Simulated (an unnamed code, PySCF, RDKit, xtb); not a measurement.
# CH7GaSZn: a search for the lowest isomer, part 3 of 3

Only the formula CH7GaSZn is given. Aim: find the structure of lowest free energy at 400 K, then its properties.

xtb, the unnamed code and PySCF; isolated molecules. The steps go on from the part before.

## 16. Electronic excitations (TD-PBE0/def2-SVPD)

An in-house driver calls PySCF's response routines at TD-PBE0/def2-SVPD; it has no typed input.

The log of the run:

```text
coarse grid: 43656 points
cycle   1  E = -4143.3701708931  dE = -8.116e-01  |g| = 7.417e-01  |ddm| = 3.772e+00
cycle   2  E = -4143.2977591155  dE =  7.241e-02  |g| = 1.015e+00  |ddm| = 1.862e+00
cycle   3  E = -4143.4555143314  dE = -1.578e-01  |g| = 4.910e-02  |ddm| = 1.107e+00
cycle   4  E = -4143.4558065792  dE = -2.922e-04  |g| = 2.789e-02  |ddm| = 7.494e-02
cycle   5  E = -4143.4559001318  dE = -9.355e-05  |g| = 4.750e-03  |ddm| = 3.025e-02
cycle   6  E = -4143.4559055926  dE = -5.461e-06  |g| = 7.435e-04  |ddm| = 8.062e-03
final grid: 86888 points
cycle   7  E = -4143.4559343360  dE = -7.895e-08  |g| = 7.558e-04  |ddm| = 4.206e-03
cycle   8  E = -4143.4559342920  dE =  4.392e-08  |g| = 9.443e-04  |ddm| = 2.473e-03
cycle   9  E = -4143.4559345111  dE = -2.191e-07  |g| = 1.208e-04  |ddm| = 1.266e-03
cycle  10  E = -4143.4559345133  dE = -2.225e-09  |g| = 7.939e-06  |ddm| = 1.155e-04
cycle  11  E = -4143.4559345133  dE = -1.819e-11  |g| = 2.408e-06  |ddm| = 1.641e-05
converged SCF energy = -4143.4559345133

Static polarisability (au): isotropic 93.096, principal 80.343 89.617 109.327

Singlet excitations
state   eV       nm        f      main configurations
  1   5.6941    217.7   0.01345   H->L 0.96
  2   5.8150    213.2   0.00267   H-1->L 0.89
  3   6.2640    197.9   0.02590   H->L+1 0.83
  4   6.3090    196.5   0.00975   H-2->L 0.86
  5   6.3608    194.9   0.00615   H-3->L 0.96
  6   6.6010    187.8   0.07034   H-1->L+1 0.73, H-2->L+1 0.09, H-3->L+1 0.08
  7   6.7630    183.3   0.03041   H-2->L+1 0.77, H-3->L+1 0.09
  8   6.7816    182.8   0.00766   H->L+2 0.55, H->L+3 0.26

Triplet excitations (Tamm-Dancoff, eV): 5.3316 5.5113 5.7647
```

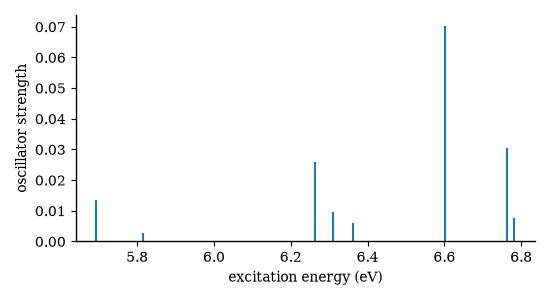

Vertical excitations as sticks.

The roots found:

| excited state | energy (eV) | strength |
| --- | --- | --- |
| 1 | 5.694 | 0.0135 |
| 2 | 5.815 | 0.0027 |
| 3 | 6.264 | 0.0259 |
| 4 | 6.309 | 0.0097 |
| 5 | 6.361 | 0.0062 |
| 6 | 6.601 | 0.0703 |
| 7 | 6.763 | 0.0304 |
| 8 | 6.782 | 0.0077 |

## 17. NMR shieldings (GIAO PBE0/pcSseg-1)

An in-house driver calls PySCF's response routines at GIAO PBE0/pcSseg-1; it has no typed input.

The log of the run:

```text
coarse grid: 43656 points
cycle   1  E = -4143.5172933433  dE = -8.660e-01  |g| = 1.370e+00  |ddm| = 3.110e+00
cycle   2  E = -4143.3159283959  dE =  2.014e-01  |g| = 2.073e+00  |ddm| = 1.492e+00
cycle   3  E = -4143.6693756674  dE = -3.534e-01  |g| = 2.437e-01  |ddm| = 9.160e-01
cycle   4  E = -4143.6724538075  dE = -3.078e-03  |g| = 9.395e-02  |ddm| = 1.084e-01
cycle   5  E = -4143.6732539131  dE = -8.001e-04  |g| = 1.003e-02  |ddm| = 5.089e-02
cycle   6  E = -4143.6732734077  dE = -1.949e-05  |g| = 1.734e-03  |ddm| = 1.205e-02
cycle   7  E = -4143.6732742930  dE = -8.853e-07  |g| = 6.280e-04  |ddm| = 2.612e-03
final grid: 86888 points
cycle   8  E = -4143.6733082138  dE =  2.521e-09  |g| = 1.005e-03  |ddm| = 1.641e-03
cycle   9  E = -4143.6733080344  dE =  1.795e-07  |g| = 1.811e-03  |ddm| = 1.560e-03
cycle  10  E = -4143.6733083480  dE = -3.137e-07  |g| = 1.779e-04  |ddm| = 7.818e-04
cycle  11  E = -4143.6733083541  dE = -6.095e-09  |g| = 2.728e-05  |ddm| = 1.520e-04
cycle  12  E = -4143.6733083542  dE = -1.073e-10  |g| = 3.751e-06  |ddm| = 1.884e-05
converged SCF energy = -4143.6733083542

GIAO shielding tensors (ppm)
atom      isotropic    diamagn.    paramagn.     s11        s22        s33       span
  0 C      193.407     253.271     -59.864    189.238    192.769    198.214      8.976
  1 Ga    1535.311    2641.533   -1106.222   1338.720   1396.687   1870.526    531.806
  2 S      833.138    1057.696    -224.558    705.913    715.051   1078.450    372.538
  3 Zn    1614.678    2521.221    -906.544   1436.418   1462.262   1945.353    508.935
  4 H       31.171      28.986       2.185     25.979     28.053     39.481     13.502
  5 H       31.437      29.212       2.226     25.750     29.945     38.617     12.867
  6 H       31.338      30.776       0.562     25.966     27.614     40.433     14.468
  7 H       26.990      30.217      -3.227     20.171     21.975     38.824     18.652
  8 H       26.354      27.169      -0.815     18.944     20.494     39.624     20.679
  9 H       26.741      32.339      -5.598     17.767     29.958     32.498     14.731
 10 H       31.593      29.863       1.730     23.709     25.510     45.560     21.851
```

Isotropic shieldings (absolute, not shifts):

| atoms | shielding (ppm) |
| --- | --- |
| C1 | 193.4 |
| Ga2 | 1535.3 |
| S3 | 833.1 |
| Zn4 | 1614.7 |
| H5 | 31.17 |
| H6 | 31.44 |
| H7 | 31.34 |
| H8 | 26.99 |
| H9 | 26.35 |
| H10 | 26.74 |
| H11 | 31.59 |

## 18. The cation at the same geometry (PBE0/def2-TZVPD)

input.yaml reads:

```yaml
crystal:
  periodic: [false, false, false]
  atoms:
    - {symbol: C, position_ang: [-2.160660, 0.792854, 1.645556]}
    - {symbol: Ga, position_ang: [-0.488808, -0.083247, 1.108131]}
    - {symbol: S, position_ang: [0.649613, -0.730650, 3.150088]}
    - {symbol: Zn, position_ang: [1.856344, 1.021734, 2.036093]}
    - {symbol: H, position_ang: [-2.896303, 0.041695, 1.970371]}
    - {symbol: H, position_ang: [-1.993156, 1.492903, 2.477627]}
    - {symbol: H, position_ang: [-2.592567, 1.355617, 0.804105]}
    - {symbol: H, position_ang: [-0.222951, -1.197291, 0.042452]}
    - {symbol: H, position_ang: [3.193474, 1.771970, 2.245084]}
    - {symbol: H, position_ang: [0.663064, 1.178661, 0.771511]}
    - {symbol: H, position_ang: [1.418524, -1.710476, 2.624712]}
basis:
  gaussian:
    orbitals: def2-TZVPD
total_charge: 1
magnetization:
  spin_polarized: true
  initial_magnetization: 1
hamiltonian:
  xc: pbe0
```

Run with:

```sh
dft run input.yaml --threads 2 --pin off --max-ram 4350MiB --events-out events.jsonl --progress --plain --runs-dir runs
```

The log of the run, cut to the lines that bear on the results:

```text
Warning: RAYON_NUM_THREADS=2 ignored (pool sized by the plan → 2); use --threads N
[... 2 set-up lines as earlier in the session ...]
[...]
1807 factors; their error is unknown
[...]
mean field -112757.53269623 eV, -4143.7628967859 hartree, gradient 1.5e-5 eV, S^2 0.760145; 8 other end points of the search recorded, 0 dependent functions left out
reference -112757.53273954 eV, -4143.7628983775 hartree; 45, 44 occupied and 206, 207 virtual orbitals, 1807 factors
Total energy: -112757.53273954 eV, -4143.7628983775 hartree
```

Wall time 2.5 min (2 threads of Arm Neoverse V1, shared host); peak memory 2 GiB.

Difference from the parent: 9.79 eV.

## 19. The anion at the same geometry (PBE0/def2-TZVPD)

input.yaml reads:

```yaml
crystal:
  periodic: [false, false, false]
  atoms:
    - symbol: C
      position_ang: [-2.160660, 0.792854, 1.645556]
    - symbol: Ga
      position_ang: [-0.488808, -0.083247, 1.108131]
    - symbol: S
      position_ang: [0.649613, -0.730650, 3.150088]
    - symbol: Zn
      position_ang: [1.856344, 1.021734, 2.036093]
    - symbol: H
      position_ang: [-2.896303, 0.041695, 1.970371]
    - symbol: H
      position_ang: [-1.993156, 1.492903, 2.477627]
    - symbol: H
      position_ang: [-2.592567, 1.355617, 0.804105]
    - symbol: H
      position_ang: [-0.222951, -1.197291, 0.042452]
    - symbol: H
      position_ang: [3.193474, 1.771970, 2.245084]
    - symbol: H
      position_ang: [0.663064, 1.178661, 0.771511]
    - symbol: H
      position_ang: [1.418524, -1.710476, 2.624712]
basis:
  gaussian:
    orbitals: def2-TZVPD
total_charge: -1
magnetization:
  spin_polarized: true
  initial_magnetization: 1
hamiltonian:
  xc: {name: PBE0}
scf:
  lower_state_search: off
```

Run with:

```sh
dft run input.yaml --threads 2 --pin off --max-ram 4350MiB --events-out events.jsonl --progress --plain --runs-dir runs
```

The log of the run, cut to the lines that bear on the results:

```text
Warning: RAYON_NUM_THREADS=2 ignored (pool sized by the plan → 2); use --threads N
[... 2 set-up lines as earlier in the session ...]
[...]
1807 factors; their error is unknown
[...]
mean field -112767.19375469 eV, -4144.1179341357 hartree, gradient 5.9e-6 eV, S^2 0.752365; 0 other end points of the search recorded, 0 dependent functions left out
reference -112767.19381244 eV, -4144.1179362578 hartree; 46, 45 occupied and 205, 206 virtual orbitals, 1807 factors
Total energy: -112767.19381244 eV, -4144.1179362578 hartree
Checks for a lower state left out: stability, starts, cluster_reference, orbital_swaps, neighbouring_geometries, increment
```

Run time: 22 s. Hardware: 2 threads of Arm Neoverse V1, shared host; peak memory 1.2 GiB.

Parent less the species with the added electron: -0.13 eV. The extra electron isn't bound at this geometry, so the number measures the basis, not the molecule.

## 20. The triplet at the same geometry (PBE0/def2-TZVPD)

input.yaml reads:

```yaml
crystal:
  periodic: [false, false, false]
  atoms:
    - {symbol: C, position_ang: [-2.160660, 0.792854, 1.645556]}
    - {symbol: Ga, position_ang: [-0.488808, -0.083247, 1.108131]}
    - {symbol: S, position_ang: [0.649613, -0.730650, 3.150088]}
    - {symbol: Zn, position_ang: [1.856344, 1.021734, 2.036093]}
    - {symbol: H, position_ang: [-2.896303, 0.041695, 1.970371]}
    - {symbol: H, position_ang: [-1.993156, 1.492903, 2.477627]}
    - {symbol: H, position_ang: [-2.592567, 1.355617, 0.804105]}
    - {symbol: H, position_ang: [-0.222951, -1.197291, 0.042452]}
    - {symbol: H, position_ang: [3.193474, 1.771970, 2.245084]}
    - {symbol: H, position_ang: [0.663064, 1.178661, 0.771511]}
    - {symbol: H, position_ang: [1.418524, -1.710476, 2.624712]}
basis:
  gaussian:
    orbitals: def2-TZVPD
total_charge: 0
magnetization:
  spin_polarized: true
  initial_magnetization: 2
hamiltonian:
  xc: {name: PBE0}
```

Run with:

```sh
dft run input.yaml --threads 2 --pin off --max-ram 4350MiB --events-out events.jsonl --progress --plain --runs-dir runs
```

The log of the run, cut to the lines that bear on the results:

```text
Warning: RAYON_NUM_THREADS=2 ignored (pool sized by the plan → 2); use --threads N
[... 2 set-up lines as earlier in the session ...]
[...]
1807 factors; their error is unknown
[...]
mean field -112761.96798278 eV, -4143.9258905601 hartree, gradient 2.8e-6 eV, S^2 2.014026; 9 other end points of the search recorded, 0 dependent functions left out
reference -112761.96805203 eV, -4143.9258931051 hartree; 46, 44 occupied and 205, 207 virtual orbitals, 1807 factors
Total energy: -112761.96805203 eV, -4143.9258931051 hartree
```

Run time: 2.4 min. Hardware: 2 threads of Arm Neoverse V1, shared host; peak memory 2 GiB.

It lies 5.36 eV above the singlet.

## 21. What came out

This closing draws on all 3 parts.

| quantity | value |
| --- | --- |
| lowest structure found | hydrogen-bridged, singlet, C1 |
| next finalist | [CH3][GaH]1[H][ZnH][SH]1 ‡, singlet, 0.0 kcal/mol higher in G |
| share at equilibrium, among the finalists | 39.6 % |
| funnel | 35 starts, 23 minima at GFN2-xTB, 12 screening runs, 4 rescued, 6 relaxed, 3 ranked |
| harmonic wavenumbers, lowest and highest (PBE0-D3(BJ)/def2-SVP) | 60 and 3173 cm⁻¹ |
| rotational constants, same geometry | 0.1111, 0.04295, 0.03626 cm⁻¹ |
| dipole moment (PBE0/def2-TZVPD) | 0.57 D |
| HOMO energy (PBE0/def2-TZVPD) | -7.98 eV |
| LUMO energy (PBE0/def2-TZVPD) | -1.09 eV |
| HOMO–LUMO gap (PBE0/def2-TZVPD) | 6.89 eV |
| lowest excitation (TD-PBE0/def2-SVPD) | 5.69 eV (f = 0.013) |
| strongest of the states computed, same level | 6.60 eV (f = 0.070) |
| lowest triplet excitation, same level, Tamm-Dancoff | 5.33 eV |
| vertical ionisation energy | 9.79 eV |
| vertical electron affinity | -0.13 eV (unbound: the value depends on the basis) |
| vertical triplet less singlet | +5.36 eV |

a hydrogen-bridged structure, in which H10 bridges Ga2 and Zn4 (1.741 and 1.746 Å) comes out lowest. The next finalist is drawn with the same bonds. At 0.0 kcal/mol the two aren't resolved. HF/def2-SVP already puts its bonding pattern lowest among the structures in one piece; PBE0-D3(BJ)/def2-SVP and MP2/def2-SVP favour the singlet [CH3][Zn]1[H][GaH2][SH]1 ‡. The search is not exhaustive (a finite list of starts, one conformer a finalist), so a lower isomer can't be ruled out. Patterns outside the rules of the enumeration were met only by chance.

‡ marks the bonded skeleton alone, with all bonds drawn single: no Lewis structure was assigned that passes a check against the bond lengths.
